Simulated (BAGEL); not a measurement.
# RI-MP2/cc-pVDZ (density fitting with qzvpp-jkfit) run of BCNCl2 (BCl2(CN))

Aim: the energy change on altering one bond length of BCNCl2 (BCl2(CN)) at RI-MP2/cc-pVDZ (density fitting with qzvpp-jkfit), from 2 runs. 

The calculation is run with BAGEL 1.2.2.

3 further runs of the same task are left out: 1 that didn't finish, 2 set aside as unsound or not needed.

## Step 1: The molecule

BCNCl2: 5 atoms, total charge 0, spin state singlet. As SMILES, `N#CB(Cl)Cl`. Geometry: relaxed at GFN2-xTB.

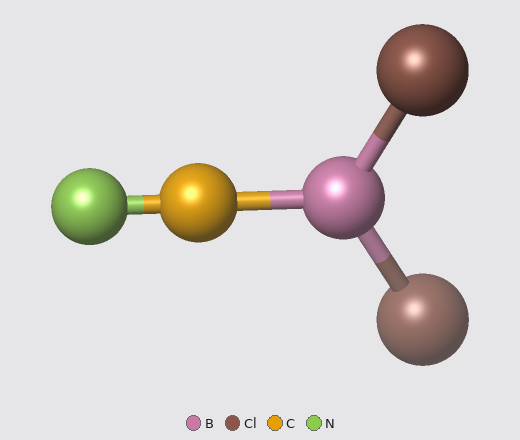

Viewed from a chosen angle; boron pink, chlorine brown, carbon amber, nitrogen green.

## Step 2: A single-point energy at RI-MP2/cc-pVDZ (density fitting with qzvpp-jkfit)

File mp2.json:

```json
{ "bagel" : [

{
  "title" : "molecule",
  "basis" : "cc-pvdz.json",
  "df_basis" : "qzvpp-jkfit",
  "angstrom" : true,
  "geometry" : [
    { "atom" : "B", "xyz" : [       0.253340,       0.438150,       0.006010 ] },
    { "atom" : "Cl", "xyz" : [       1.963610,       0.419120,       0.054330 ] },
    { "atom" : "Cl", "xyz" : [      -0.620890,       1.910200,      -0.020890 ] },
    { "atom" : "C", "xyz" : [      -0.511540,      -0.887200,      -0.013590 ] },
    { "atom" : "N", "xyz" : [      -1.084520,      -1.880260,      -0.025860 ] }
  ]
},

{
  "title" : "hf"
},

{
  "title" : "mp2",
  "ncore" : 13
}

]}
```

The basis set cc-pVDZ is read from a file made from the Basis Set Exchange's data (not shown).

The run is started by

```
$ BAGEL_NUM_THREADS=1 BAGEL mp2.json > mp2.out
```

The program printed:

```text
* using 1 threads per process

  ===============================================================
  ===============================================================

  *** Geometry ***

  { "atom" : "B", "xyz" : [      0.478743,      0.827984,      0.011357 ] },
  { "atom" : "Cl", "xyz" : [      3.710685,      0.792022,      0.102669 ] },
  { "atom" : "Cl", "xyz" : [     -1.173312,      3.609755,     -0.039476 ] },
  { "atom" : "C", "xyz" : [     -0.966671,     -1.676565,     -0.025681 ] },
  { "atom" : "N", "xyz" : [     -2.049446,     -3.553176,     -0.048868 ] },

  Number of auxiliary basis functions:      483

  Since a DF basis is specified, we compute 2- and 3-index integrals:
    o Being stored without compression. Storage requirement is 0.024 GB

  Number of basis functions:       78
  Number of electrons      :       52

    * METHOD: MOLECULE                             0.22

  *** RHF ***

  === Nuclear Repulsion ===
   212.0119779631

      * DIIS with orbital gradients will be used.

  === RHF iteration (cc-pvdz.json) ===
      0      -1035.95935597          0.01474399           0.07
      1      -1036.01866234          0.01455197           0.06
      2      -1036.09980273          0.00156242           0.06
      3      -1036.10199173          0.00036585           0.06
      4      -1036.10211081          0.00012341           0.06
      5      -1036.10212922          0.00005608           0.06
      6      -1036.10213374          0.00003186           0.07
      7      -1036.10213535          0.00001551           0.08
      8      -1036.10213573          0.00000808           0.09
      9      -1036.10213580          0.00000184           0.07
     10      -1036.10213581          0.00000047           0.06
     11      -1036.10213581          0.00000014           0.06
     12      -1036.10213581          0.00000005           0.06
     13      -1036.10213581          0.00000003           0.06
     14      -1036.10213581          0.00000002           0.06
     15      -1036.10213581          0.00000001           0.06
     16      -1036.10213581          0.00000000           0.06
    * SCF iteration converged.

    * Permanent dipole moment:
           (   -0.449410,    -0.773250,    -0.010223) a.u.

    * METHOD: HF                                   1.28

  *** RHF ***

  === Nuclear Repulsion ===
   212.0119779631

      * DIIS with orbital gradients will be used.

  === RHF iteration (cc-pvdz.json) ===
      0      -1036.10213581          0.00000000           0.06
    * SCF iteration converged.

    * Permanent dipole moment:
           (   -0.449410,    -0.773250,    -0.010223) a.u.

  === DF-MP2 calculation ===

    * freezing 13 orbitals
    * 3-index integral transformation done
    * assembly done

      MP2 correlation energy:   -0.6199938348      0.03

      MP2 total energy:       -1036.7221296412

    * METHOD: MP2                                  0.16

  ===============================================================
```

Run time: 1.9 s. Hardware: 1 thread of AMD EPYC 7B13 (Zen 3), shared host; peak memory 0.11 GiB.

## Step 3: The distorted shape at the same level

File job.json:

```json
{ "bagel" : [

{
  "title" : "molecule",
  "basis" : "cc-pvdz.json",
  "df_basis" : "qzvpp-jkfit",
  "angstrom" : true,
  "geometry" : [
    { "atom" : "B", "xyz" : [      -0.003183,       0.441004,      -0.001238 ] },
    { "atom" : "Cl", "xyz" : [       1.963610,       0.419120,       0.054330 ] },
    { "atom" : "Cl", "xyz" : [      -0.877413,       1.913054,      -0.028138 ] },
    { "atom" : "C", "xyz" : [      -0.768063,      -0.884346,      -0.020838 ] },
    { "atom" : "N", "xyz" : [      -1.341043,      -1.877406,      -0.033108 ] }
  ]
},

{ "title" : "hf" },

{ "title" : "mp2", "ncore" : 13 }

]}
```

The basis set cc-pVDZ is read from a file made from the Basis Set Exchange's data (not shown).

The run is started by

```
$ BAGEL_NUM_THREADS=1 BAGEL job.json > job.out
```

The program printed:

```text
* using 1 threads per process

  ===============================================================
  ===============================================================

  *** Geometry ***

  { "atom" : "B", "xyz" : [     -0.006015,      0.833377,     -0.002339 ] },
  { "atom" : "Cl", "xyz" : [      3.710685,      0.792022,      0.102669 ] },
  { "atom" : "Cl", "xyz" : [     -1.658070,      3.615148,     -0.053173 ] },
  { "atom" : "C", "xyz" : [     -1.451429,     -1.671172,     -0.039378 ] },
  { "atom" : "N", "xyz" : [     -2.534204,     -3.547783,     -0.062565 ] },

  Number of auxiliary basis functions:      483

  Since a DF basis is specified, we compute 2- and 3-index integrals:
    o Being stored without compression. Storage requirement is 0.024 GB

  Number of basis functions:       78
  Number of electrons      :       52

    * METHOD: MOLECULE                             0.22

  *** RHF ***

  === Nuclear Repulsion ===
   202.6763562858

      * DIIS with orbital gradients will be used.

  === RHF iteration (cc-pvdz.json) ===
      0      -1035.92629250          0.01589448           0.08
      1      -1035.98478592          0.01600266           0.06
      2      -1036.08292423          0.00158942           0.06
      3      -1036.08539644          0.00041846           0.06
      4      -1036.08556899          0.00015271           0.06
      5      -1036.08559253          0.00007295           0.07
      6      -1036.08559980          0.00004142           0.06
      7      -1036.08560279          0.00001825           0.06
      8      -1036.08560331          0.00001052           0.06
      9      -1036.08560343          0.00000381           0.07
     10      -1036.08560344          0.00000091           0.06
     11      -1036.08560344          0.00000040           0.06
     12      -1036.08560344          0.00000013           0.06
     13      -1036.08560344          0.00000005           0.06
     14      -1036.08560344          0.00000002           0.06
     15      -1036.08560344          0.00000001           0.07
     16      -1036.08560344          0.00000001           0.07
    * SCF iteration converged.

    * Permanent dipole moment:
           (    0.087050,    -0.788244,     0.004875) a.u.

    * METHOD: HF                                   1.27

  *** RHF ***

  === Nuclear Repulsion ===
   202.6763562858

      * DIIS with orbital gradients will be used.

  === RHF iteration (cc-pvdz.json) ===
      0      -1036.08560344          0.00000001           0.06
    * SCF iteration converged.

    * Permanent dipole moment:
           (    0.087050,    -0.788244,     0.004875) a.u.

  === DF-MP2 calculation ===

    * freezing 13 orbitals
    * 3-index integral transformation done
    * assembly done

      MP2 correlation energy:   -0.6203483445      0.03

      MP2 total energy:       -1036.7059517884

    * METHOD: MP2                                  0.17

  ===============================================================
```

It took 1.9 s on 1 thread of AMD EPYC 7B13 (Zen 3), shared host; peak memory 0.11 GiB.

## Step 4: Outcome

Level: RI-MP2/cc-pVDZ (density fitting with qzvpp-jkfit), 13 core orbitals frozen.

| quantity | value |
| --- | --- |
| first shape: total energy | -1036.72213 Eh |
| first shape: correlation energy (13 core orbitals frozen) | -620.0 mEh |
| distorted shape: total energy | -1036.70595 Eh |
| distorted shape: correlation energy (13 core orbitals frozen) | -620.3 mEh |
| energy change with the B1–Cl2 bond stretched from 1.711 to 1.968 Å | 0.440 eV |

In words: With the B1–Cl2 bond stretched from 1.711 to 1.968 Å the energy rises by 0.44 eV (10.2 kcal/mol). The first shape isn't relaxed at this level, so the change isn't measured from a minimum.
